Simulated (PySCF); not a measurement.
# C2HBrFN: NMR shieldings

What do calculations give for the NMR shieldings of C2HBrFN (`N#C[C@H](F)Br`)?

Computed with PySCF 2.14.0 and routines of our own; the level stands in each step. Atoms count from 0.

## 1. The system as given

6 atoms, charge 0, multiplicity 1; geometry from: GFN2-xTB.

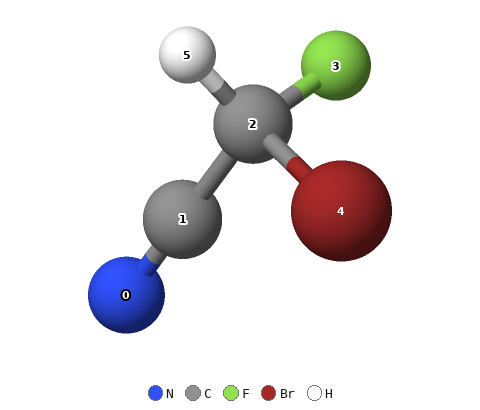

The starting geometry (nitrogen blue, carbon grey, fluorine green, bromine red, hydrogen white).

## 2. Optimising the geometry at PBE0-D3(BJ)/def2-SVP

Job settings and geometry (Å):

```
{"job": {"xc": "PBE0", "basis": "def2-SVP", "d3": "d3bj", "grid": 1, "maxiter": 30, "shake": 0.01, "kind": "geom"}, "charge": 0, "multiplicity": 1}
N      2.165650     0.325670    -0.060130
C      1.030640     0.086740    -0.008120
C     -0.398720    -0.212460     0.060410
F     -0.721410    -1.105080    -0.868620
Br    -1.389300     1.462180    -0.225770
H     -0.662710    -0.587060     1.057570
```

Started as:

```sh
OMP_NUM_THREADS=1 python heavy_run.py task.json out
```

One launch serves the whole session: the jobs run in the order shown.

Log:

```text
step   0  E = -2804.48821330  max force = 0.013603
step   1  E = -2804.47782184  max force = 0.119150
step   2  E = -2804.48657984  max force = 0.022035
step   3  E = -2804.48785990  max force = 0.011183
step   4  E = -2804.48870709  max force = 0.003843
step   5  E = -2804.48872275  max force = 0.001110
step   6  E = -2804.48872550  max force = 0.000307
optimisation converged
```

Run time: 29 s. Hardware: 1 thread of Intel Xeon Platinum 8488C, shared host; peak memory 0.38 GiB.

The steps of the relaxation: (the energy doesn't fall at every step)

```tsv
step	energy from step 0 (eV)	largest force component (eV/Å)
0	0.0000	0.6995
1	0.2828	6.1269
2	0.0444	1.1331
3	0.0096	0.5751
4	-0.0134	0.1976
5	-0.0139	0.0571
6	-0.0139	0.0158
```

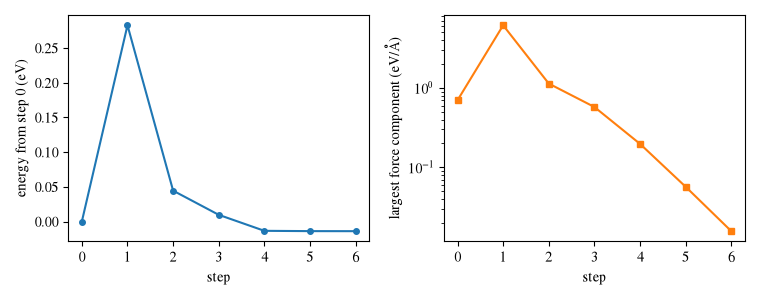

Energy and force, step by step.

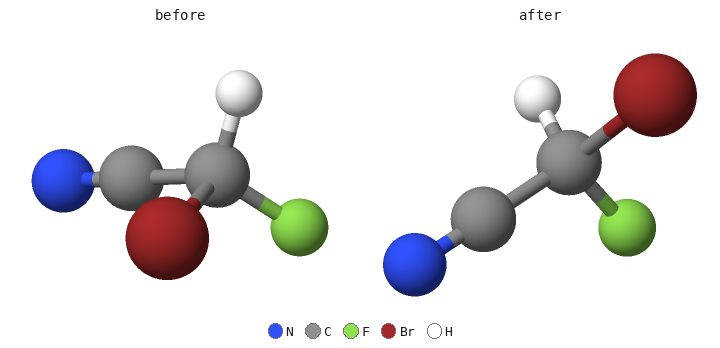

Before and after, at one scale.

Close pairs (by a distance rule), those that changed most:

```tsv
bond	before (Å)	after (Å)	change (Å)
C2–Br4	1.967	1.942	-0.024
C2–F3	1.328	1.343	+0.015
N0–C1	1.161	1.156	-0.005
C2–H5	1.097	1.100	+0.003
C1–C2	1.462	1.463	+0.001
```

The final coordinates are the input of the step that follows.

```tsv
at the end point	value
point group (found at 0.08 Å tolerance)	C1
rotational constants (GHz, main isotopes)	5.655, 2.080, 1.577
dipole moment (D)	2.48
```

## 3. NMR shieldings: PBE0/pcJ-1 Br:dyall-v2z (PBE0), spin–orbit

Job settings and geometry (Å):

```
{"job": {"kind": "hnmr", "xc": "PBE0", "basis": {"default": "pcJ-1", "Br": "dyall-v2z"}, "rel": "so"}, "charge": 0, "multiplicity": 1}
N      0.298848     2.087021    -0.580546
C      0.187443     0.974449    -0.286811
C      0.086880    -0.439860     0.071880
F      0.161651    -1.213180    -1.023215
Br    -1.586756    -0.748978     1.007536
H      0.885134    -0.712062     0.778243
```

Method: PBE0/pcJ-1 Br:dyall-v2z GIAO NMR shielding, X2C with spin-orbit coupling, screened-nuclear two-electron part, Gaussian nuclei, gas phase.

Log:

```text
spin-free SCF
coarse grid: 30584 points
cycle   1  E = -2837.1779479735  dE =  5.961e-01  |g| = 7.199e-01  |ddm| = 2.339e+00
cycle   2  E = -2836.8383416588  dE =  3.396e-01  |g| = 1.470e+00  |ddm| = 1.362e+00
cycle   3  E = -2837.2704867226  dE = -4.321e-01  |g| = 2.066e-01  |ddm| = 9.822e-01
cycle   4  E = -2837.2765624016  dE = -6.076e-03  |g| = 1.068e-01  |ddm| = 1.678e-01
cycle   5  E = -2837.2787422426  dE = -2.180e-03  |g| = 1.289e-02  |ddm| = 6.702e-02
cycle   6  E = -2837.2787563777  dE = -1.414e-05  |g| = 2.261e-03  |ddm| = 7.087e-03
cycle   7  E = -2837.2787570993  dE = -7.216e-07  |g| = 8.765e-04  |ddm| = 2.157e-03
final grid: 63464 points
cycle   8  E = -2837.2789327096  dE =  5.758e-08  |g| = 1.325e-03  |ddm| = 1.662e-03
cycle   9  E = -2837.2789323693  dE =  3.403e-07  |g| = 1.805e-03  |ddm| = 2.295e-03
cycle  10  E = -2837.2789329778  dE = -6.085e-07  |g| = 3.388e-04  |ddm| = 1.423e-03
cycle  11  E = -2837.2789329880  dE = -1.018e-08  |g| = 2.465e-04  |ddm| = 3.368e-04
cycle  12  E = -2837.2789330010  dE = -1.304e-08  |g| = 3.632e-05  |ddm| = 1.638e-04
cycle  13  E = -2837.2789330011  dE = -1.064e-10  |g| = 2.278e-06  |ddm| = 1.546e-05
converged SCF energy = -2837.2789330011
two-component SCF
cycle   1  E = -2837.2121200060  dE = -2.837e+03  |FDS-SDF| = 2.194e+01
cycle   2  E = -2837.3568588170  dE = -1.447e-01  |FDS-SDF| = 9.663e-02
cycle   3  E = -2837.3570069072  dE = -1.481e-04  |FDS-SDF| = 4.361e-03
cycle   4  E = -2837.3570213834  dE = -1.448e-05  |FDS-SDF| = 2.049e-03
cycle   5  E = -2837.3570236568  dE = -2.273e-06  |FDS-SDF| = 1.176e-03
cycle   6  E = -2837.3570246015  dE = -9.447e-07  |FDS-SDF| = 2.135e-04
cycle   7  E = -2837.3570246253  dE = -2.383e-08  |FDS-SDF| = 1.992e-04
cycle   8  E = -2837.3570246335  dE = -8.157e-09  |FDS-SDF| = 4.542e-05
converged, E = -2837.3570246335

Field gradients (au) and densities at the nuclei (bohr^-3)
atom        Vxx        Vyy        Vzz        centre      nuclear mean
  0 N      0.4266     0.5424    -0.9690        205.456        205.451
  1 C      0.1344     0.1589    -0.2933        126.195        126.193
  2 C      0.0520     0.3364    -0.3884        125.774        125.772
  3 F     -1.4218    -1.7197     3.1415        449.651        449.631
  4 Br    -4.1098    -4.7087     8.8185      40817.967      40758.214
  5 H     -0.1244    -0.1352     0.2596          0.473          0.473
without picture change
  4 Br                           9.1157                     66241.646

Core orbital energies (eV)
atom   shell        mean    spread
  4 Br 1s       -13365.593   0.000
  4 Br 2s        -1754.921   0.000
  4 Br 3s         -247.933   0.000
  4 Br 4s          -23.195   0.000
  4 Br 2p1/2     -1578.542   0.000
  4 Br 2p3/2     -1531.190   0.077
  4 Br 3p1/2      -186.229   0.000
  4 Br 3p3/2      -179.285   0.257
  4 Br 3d3/2       -72.304   0.285
  4 Br 3d5/2       -71.209   0.386

Shielding tensors (ppm)
atom      isotropic    diamagn.    paramagn.     s11        s22        s33       span
  0 N       -58.81      336.41     -395.21    -222.07    -195.58     241.24     463.31
  1 C        67.21      258.80     -191.59     -54.52     -44.77     300.92     355.44
  2 C       116.43      237.04     -120.61      72.87     104.39     172.02      99.15
  3 F       349.44      467.25     -117.81     293.23     331.24     423.85     130.62
  4 Br     2167.46     2985.07     -817.61    1321.46    2036.18    3144.75    1823.29
  5 H        25.01       25.76       -0.75      20.86      23.75      30.42       9.56
```

It took 79 s on 1 thread of Intel Xeon Platinum 8488C, shared host; peak memory 1.1 GiB.

From this job:

```tsv
quantity	value
energy from spin-orbit coupling	-0.0781 Eh
```

## 4. NMR shieldings: KT2/pcJ-1 Br:dyall-v2z (KT2), spin–orbit

Job settings and geometry (Å):

```
{"job": {"kind": "hnmr", "xc": "KT2", "basis": {"default": "pcJ-1", "Br": "dyall-v2z"}, "rel": "so"}, "charge": 0, "multiplicity": 1}
N      0.298848     2.087021    -0.580546
C      0.187443     0.974449    -0.286811
C      0.086880    -0.439860     0.071880
F      0.161651    -1.213180    -1.023215
Br    -1.586756    -0.748978     1.007536
H      0.885134    -0.712062     0.778243
```

Method: KT2/pcJ-1 Br:dyall-v2z GIAO NMR shielding, X2C with spin-orbit coupling, screened-nuclear two-electron part, Gaussian nuclei, gas phase.

Log:

```text
spin-free SCF
coarse grid: 30584 points
cycle   1  E = -2851.4474392081  dE =  5.487e-01  |g| = 1.325e+00  |ddm| = 2.386e+00
cycle   2  E = -2850.8017530722  dE =  6.457e-01  |g| = 1.985e+00  |ddm| = 1.913e+00
cycle   3  E = -2851.3429021984  dE = -5.411e-01  |g| = 9.783e-01  |ddm| = 1.920e+00
cycle   4  E = -2851.5136260349  dE = -1.707e-01  |g| = 4.767e-01  |ddm| = 7.876e-01
cycle   5  E = -2851.5532605345  dE = -3.963e-02  |g| = 1.358e-01  |ddm| = 3.511e-01
cycle   6  E = -2851.5563879767  dE = -3.127e-03  |g| = 2.322e-02  |ddm| = 8.895e-02
cycle   7  E = -2851.5564151123  dE = -2.714e-05  |g| = 5.431e-03  |ddm| = 1.172e-02
cycle   8  E = -2851.5564197088  dE = -4.596e-06  |g| = 3.009e-03  |ddm| = 7.433e-03
final grid: 63464 points
cycle   9  E = -2851.5563353348  dE =  5.938e-06  |g| = 4.105e-02  |ddm| = 9.729e-03
cycle  10  E = -2851.5562718912  dE =  6.344e-05  |g| = 1.794e-02  |ddm| = 2.129e-02
cycle  11  E = -2851.5559719900  dE =  2.999e-04  |g| = 4.060e-02  |ddm| = 4.334e-02
cycle  12  E = -2851.5563313329  dE = -3.593e-04  |g| = 8.242e-03  |ddm| = 2.852e-02
cycle  13  E = -2851.5563468828  dE = -1.555e-05  |g| = 2.038e-04  |ddm| = 6.753e-03
cycle  14  E = -2851.5563468880  dE = -5.226e-09  |g| = 3.930e-05  |ddm| = 1.494e-04
converged SCF energy = -2851.5563468880
two-component SCF
cycle   1  E = -2851.4891379303  dE = -2.851e+03  |FDS-SDF| = 2.202e+01
cycle   2  E = -2851.6346761068  dE = -1.455e-01  |FDS-SDF| = 8.105e-03
cycle   3  E = -2851.6346759829  dE =  1.239e-07  |FDS-SDF| = 2.595e-03
cycle   4  E = -2851.6346755607  dE =  4.222e-07  |FDS-SDF| = 2.164e-03
cycle   5  E = -2851.6346760248  dE = -4.641e-07  |FDS-SDF| = 1.453e-03
cycle   6  E = -2851.6346764540  dE = -4.292e-07  |FDS-SDF| = 2.662e-04
cycle   7  E = -2851.6346764703  dE = -1.635e-08  |FDS-SDF| = 4.429e-05
converged, E = -2851.6346764703

Field gradients (au) and densities at the nuclei (bohr^-3)
atom        Vxx        Vyy        Vzz        centre      nuclear mean
  0 N      0.4199     0.5360    -0.9559        212.813        212.808
  1 C      0.1306     0.1506    -0.2813        131.569        131.567
  2 C      0.0501     0.3253    -0.3755        131.198        131.196
  3 F     -1.4323    -1.8014     3.2337        461.787        461.767
  4 Br    -3.7739    -4.5188     8.2927      41423.707      41358.680
  5 H     -0.1240    -0.1342     0.2582          0.497          0.497
without picture change
  4 Br                           8.5721                     67352.232

Core orbital energies (eV)
atom   shell        mean    spread
  4 Br 1s       -13349.160   0.000
  4 Br 2s        -1740.619   0.000
  4 Br 3s         -241.006   0.000
  4 Br 4s          -20.857   0.000
  4 Br 2p1/2     -1565.776   0.000
  4 Br 2p3/2     -1518.577   0.080
  4 Br 3p1/2      -180.222   0.000
  4 Br 3p3/2      -173.391   0.270
  4 Br 3d3/2       -68.684   0.271
  4 Br 3d5/2       -67.612   0.367

Shielding tensors (ppm)
atom      isotropic    diamagn.    paramagn.     s11        s22        s33       span
  0 N       -30.17      340.22     -370.39    -179.69    -149.81     238.98     418.67
  1 C        78.23      261.92     -183.69     -36.38     -25.22     296.31     332.69
  2 C       116.06      242.19     -126.13      69.73     106.10     172.37     102.64
  3 F       324.96      471.29     -146.33     262.66     305.54     406.67     144.01
  4 Br     2115.53     2991.93     -876.40    1258.71    1987.49    3100.39    1841.68
  5 H        24.56       26.12       -1.56      20.29      23.38      30.02       9.73
```

It took 28 s on 1 thread of Intel Xeon Platinum 8488C, shared host; peak memory 0.95 GiB.

From this job:

```tsv
quantity	value
energy from spin-orbit coupling	-0.0783 Eh
```

## 5. NMR shieldings: B3LYP/pcJ-1 Br:dyall-v2z (B3LYP), spin–orbit

Job settings and geometry (Å):

```
{"job": {"kind": "hnmr", "xc": "B3LYP", "basis": {"default": "pcJ-1", "Br": "dyall-v2z"}, "rel": "so"}, "charge": 0, "multiplicity": 1}
N      0.298848     2.087021    -0.580546
C      0.187443     0.974449    -0.286811
C      0.086880    -0.439860     0.071880
F      0.161651    -1.213180    -1.023215
Br    -1.586756    -0.748978     1.007536
H      0.885134    -0.712062     0.778243
```

Level: B3LYP/pcJ-1 Br:dyall-v2z GIAO NMR shielding, X2C with spin-orbit coupling, screened-nuclear two-electron part, Gaussian nuclei, gas phase.

Log:

```text
spin-free SCF
coarse grid: 30584 points
cycle   1  E = -2837.7603000643  dE =  5.766e-01  |g| = 7.252e-01  |ddm| = 2.349e+00
cycle   2  E = -2837.3372459318  dE =  4.231e-01  |g| = 1.612e+00  |ddm| = 1.486e+00
cycle   3  E = -2837.8545563263  dE = -5.173e-01  |g| = 2.232e-01  |ddm| = 1.087e+00
cycle   4  E = -2837.8620816535  dE = -7.525e-03  |g| = 9.884e-02  |ddm| = 1.697e-01
cycle   5  E = -2837.8639406626  dE = -1.859e-03  |g| = 1.362e-02  |ddm| = 6.535e-02
cycle   6  E = -2837.8639625373  dE = -2.187e-05  |g| = 2.325e-03  |ddm| = 9.354e-03
cycle   7  E = -2837.8639634352  dE = -8.979e-07  |g| = 7.951e-04  |ddm| = 2.175e-03
final grid: 63464 points
cycle   8  E = -2837.8640929536  dE =  9.035e-08  |g| = 1.094e-03  |ddm| = 1.440e-03
cycle   9  E = -2837.8640926328  dE =  3.207e-07  |g| = 1.659e-03  |ddm| = 2.057e-03
cycle  10  E = -2837.8640931805  dE = -5.477e-07  |g| = 2.981e-04  |ddm| = 1.288e-03
cycle  11  E = -2837.8640931971  dE = -1.657e-08  |g| = 6.181e-05  |ddm| = 1.945e-04
cycle  12  E = -2837.8640931978  dE = -6.894e-10  |g| = 9.166e-06  |ddm| = 4.736e-05
converged SCF energy = -2837.8640931978
two-component SCF
cycle   1  E = -2837.7972118932  dE = -2.838e+03  |FDS-SDF| = 2.195e+01
cycle   2  E = -2837.9422552204  dE = -1.450e-01  |FDS-SDF| = 7.795e-02
cycle   3  E = -2837.9423686744  dE = -1.135e-04  |FDS-SDF| = 3.557e-03
cycle   4  E = -2837.9423785058  dE = -9.831e-06  |FDS-SDF| = 2.082e-03
cycle   5  E = -2837.9423796917  dE = -1.186e-06  |FDS-SDF| = 9.172e-04
cycle   6  E = -2837.9423802306  dE = -5.389e-07  |FDS-SDF| = 5.088e-04
cycle   7  E = -2837.9423802858  dE = -5.514e-08  |FDS-SDF| = 1.705e-04
cycle   8  E = -2837.9423802930  dE = -7.257e-09  |FDS-SDF| = 5.277e-05
converged, E = -2837.9423802930

Field gradients (au) and densities at the nuclei (bohr^-3)
atom        Vxx        Vyy        Vzz        centre      nuclear mean
  0 N      0.4413     0.5605    -1.0018        205.603        205.598
  1 C      0.1431     0.1679    -0.3110        126.336        126.334
  2 C      0.0435     0.3521    -0.3957        125.922        125.919
  3 F     -1.4164    -1.7157     3.1321        449.767        449.747
  4 Br    -4.1589    -4.7718     8.9308      40822.317      40762.370
  5 H     -0.1230    -0.1338     0.2568          0.486          0.486
without picture change
  4 Br                           9.2313                     66251.848

Core orbital energies (eV)
atom   shell        mean    spread
  4 Br 1s       -13353.716   0.000
  4 Br 2s        -1750.281   0.000
  4 Br 3s         -245.607   0.000
  4 Br 4s          -22.720   0.000
  4 Br 2p1/2     -1575.062   0.000
  4 Br 2p3/2     -1527.759   0.079
  4 Br 3p1/2      -184.420   0.000
  4 Br 3p3/2      -177.493   0.261
  4 Br 3d3/2       -71.303   0.285
  4 Br 3d5/2       -70.213   0.385

Shielding tensors (ppm)
atom      isotropic    diamagn.    paramagn.     s11        s22        s33       span
  0 N       -60.95      337.63     -398.58    -224.80    -197.26     239.19     463.99
  1 C        63.75      258.82     -195.07     -59.48     -49.13     299.86     359.34
  2 C       111.09      237.21     -126.12      66.10      98.70     168.47     102.36
  3 F       343.63      468.09     -124.45     287.66     324.64     418.60     130.94
  4 Br     2087.23     2985.35     -898.12    1197.45    1932.98    3131.27    1933.81
  5 H        25.06       26.06       -1.00      20.94      23.85      30.39       9.45
```

It took 79 s on 1 thread of Intel Xeon Platinum 8488C, shared host; peak memory 1.1 GiB.

From this job:

```tsv
quantity	value
energy from spin-orbit coupling	-0.0783 Eh
```

## 6. NMR shieldings: BHandHLYP/pcJ-1 Br:dyall-v2z (BHandHLYP), spin–orbit

Job settings and geometry (Å):

```
{"job": {"kind": "hnmr", "xc": "BHandHLYP", "basis": {"default": "pcJ-1", "Br": "dyall-v2z"}, "rel": "so"}, "charge": 0, "multiplicity": 1}
N      0.298848     2.087021    -0.580546
C      0.187443     0.974449    -0.286811
C      0.086880    -0.439860     0.071880
F      0.161651    -1.213180    -1.023215
Br    -1.586756    -0.748978     1.007536
H      0.885134    -0.712062     0.778243
```

With the program's defaults for keys left out, this is: BHandHLYP/pcJ-1 Br:dyall-v2z GIAO NMR shielding, X2C with spin-orbit coupling, screened-nuclear two-electron part, Gaussian nuclei, gas phase.

Log:

```text
spin-free SCF
coarse grid: 30584 points
cycle   1  E = -2837.5356454916  dE =  6.741e-01  |g| = 7.833e-01  |ddm| = 2.294e+00
cycle   2  E = -2837.3533292921  dE =  1.823e-01  |g| = 1.262e+00  |ddm| = 1.240e+00
cycle   3  E = -2837.6686210298  dE = -3.153e-01  |g| = 1.382e-01  |ddm| = 7.906e-01
cycle   4  E = -2837.6713301848  dE = -2.709e-03  |g| = 7.485e-02  |ddm| = 1.149e-01
cycle   5  E = -2837.6724196436  dE = -1.089e-03  |g| = 9.668e-03  |ddm| = 5.356e-02
cycle   6  E = -2837.6724303402  dE = -1.070e-05  |g| = 2.868e-03  |ddm| = 7.674e-03
cycle   7  E = -2837.6724318840  dE = -1.544e-06  |g| = 7.899e-04  |ddm| = 3.448e-03
final grid: 63464 points
cycle   8  E = -2837.6725201080  dE = -4.804e-08  |g| = 8.392e-04  |ddm| = 1.356e-03
cycle   9  E = -2837.6725200092  dE =  9.882e-08  |g| = 1.134e-03  |ddm| = 1.170e-03
cycle  10  E = -2837.6725202357  dE = -2.265e-07  |g| = 1.817e-04  |ddm| = 6.783e-04
cycle  11  E = -2837.6725202430  dE = -7.330e-09  |g| = 3.324e-05  |ddm| = 1.390e-04
converged SCF energy = -2837.6725202430
two-component SCF
cycle   1  E = -2837.6057625029  dE = -2.838e+03  |FDS-SDF| = 2.192e+01
cycle   2  E = -2837.7500742155  dE = -1.443e-01  |FDS-SDF| = 1.884e-01
cycle   3  E = -2837.7504493082  dE = -3.751e-04  |FDS-SDF| = 1.091e-02
cycle   4  E = -2837.7504940709  dE = -4.476e-05  |FDS-SDF| = 3.598e-03
cycle   5  E = -2837.7505102857  dE = -1.621e-05  |FDS-SDF| = 2.009e-03
cycle   6  E = -2837.7505141497  dE = -3.864e-06  |FDS-SDF| = 9.022e-04
cycle   7  E = -2837.7505151864  dE = -1.037e-06  |FDS-SDF| = 1.573e-04
cycle   8  E = -2837.7505151948  dE = -8.371e-09  |FDS-SDF| = 9.985e-05
cycle   9  E = -2837.7505151981  dE = -3.306e-09  |FDS-SDF| = 1.880e-05
converged, E = -2837.7505151981

Field gradients (au) and densities at the nuclei (bohr^-3)
atom        Vxx        Vyy        Vzz        centre      nuclear mean
  0 N      0.4582     0.5895    -1.0477        205.337        205.332
  1 C      0.1530     0.1873    -0.3403        126.136        126.134
  2 C      0.0529     0.3540    -0.4069        125.698        125.696
  3 F     -1.4868    -1.7283     3.2151        449.340        449.321
  4 Br    -4.3117    -4.8237     9.1354      40795.207      40735.479
  5 H     -0.1217    -0.1329     0.2546          0.478          0.478
without picture change
  4 Br                           9.4450                     66197.800

Core orbital energies (eV)
atom   shell        mean    spread
  4 Br 1s       -13431.561   0.000
  4 Br 2s        -1779.006   0.000
  4 Br 3s         -257.859   0.000
  4 Br 4s          -25.347   0.000
  4 Br 2p1/2     -1598.986   0.000
  4 Br 2p3/2     -1551.277   0.062
  4 Br 3p1/2      -194.445   0.000
  4 Br 3p3/2      -187.361   0.229
  4 Br 3d3/2       -77.313   0.286
  4 Br 3d5/2       -76.185   0.386

Shielding tensors (ppm)
atom      isotropic    diamagn.    paramagn.     s11        s22        s33       span
  0 N       -64.09      336.50     -400.59    -229.96    -203.39     241.08     471.04
  1 C        67.49      259.15     -191.65     -57.23     -47.76     307.46     364.68
  2 C       122.70      235.75     -113.05      83.04     107.88     177.18      94.14
  3 F       364.96      468.08     -103.12     311.57     351.81     431.51     119.94
  4 Br     2206.43     2985.24     -778.81    1373.82    2064.71    3180.75    1806.94
  5 H        25.37       25.77       -0.41      21.22      24.05      30.83       9.62
```

Wall time 86 s (1 thread of Intel Xeon Platinum 8488C, shared host); peak memory 1.2 GiB.

From this job:

```tsv
quantity	value
energy from spin-orbit coupling	-0.0780 Eh
```

## 7. Shieldings side by side

```tsv
run	Br4	F3	N0	C1	C2	H5	time
step 3, PBE0/pcJ-1 Br:dyall-v2z (PBE0), spin–orbit	2167.5	349.4	-58.8	67.2	116.4	25.0	79 s
step 4, KT2/pcJ-1 Br:dyall-v2z (KT2), spin–orbit	2115.5	325.0	-30.2	78.2	116.1	24.6	28 s
step 5, B3LYP/pcJ-1 Br:dyall-v2z (B3LYP), spin–orbit	2087.2	343.6	-61.0	63.8	111.1	25.1	79 s
step 6, BHandHLYP/pcJ-1 Br:dyall-v2z (BHandHLYP), spin–orbit	2206.4	365.0	-64.1	67.5	122.7	25.4	86 s
```

## 8. Results

| quantity | value |
| --- | --- |
| point group | C1 |
| rotational constants (main isotopes) | 5.65, 2.08, 1.58 GHz |
| energy from spin-orbit coupling (step 3, PBE0/pcJ-1 Br:dyall-v2z (PBE0), spin–orbit) | -0.0781 Eh |
| shieldings (step 3, PBE0/pcJ-1 Br:dyall-v2z (PBE0), spin–orbit) | N0 -58.8, C1 67.2, C2 116.4, F3 349.4, Br4 2167.5, H5 25.0 ppm |
| energy from spin-orbit coupling (step 4, KT2/pcJ-1 Br:dyall-v2z (KT2), spin–orbit) | -0.0783 Eh |
| shieldings (step 4, KT2/pcJ-1 Br:dyall-v2z (KT2), spin–orbit) | N0 -30.2, C1 78.2, C2 116.1, F3 325.0, Br4 2115.5, H5 24.6 ppm |
| energy from spin-orbit coupling (step 5, B3LYP/pcJ-1 Br:dyall-v2z (B3LYP), spin–orbit) | -0.0783 Eh |
| shieldings (step 5, B3LYP/pcJ-1 Br:dyall-v2z (B3LYP), spin–orbit) | N0 -61.0, C1 63.8, C2 111.1, F3 343.6, Br4 2087.2, H5 25.1 ppm |
| energy from spin-orbit coupling (step 6, BHandHLYP/pcJ-1 Br:dyall-v2z (BHandHLYP), spin–orbit) | -0.0780 Eh |
| shieldings (step 6, BHandHLYP/pcJ-1 Br:dyall-v2z (BHandHLYP), spin–orbit) | N0 -64.1, C1 67.5, C2 122.7, F3 365.0, Br4 2206.4, H5 25.4 ppm |

What this shows: Relaxing lowered the energy by 0.014 eV in 6 steps; the bonded pair that moved most is C2–Br4, from 1.967 to 1.942 Å. No frequency check was run at this level, so the end point may be a saddle. In step 3, Br4 has the widest tensor, 1823 ppm. Br4 moves most between the runs, by 119 ppm; the labels say what changes from run to run.
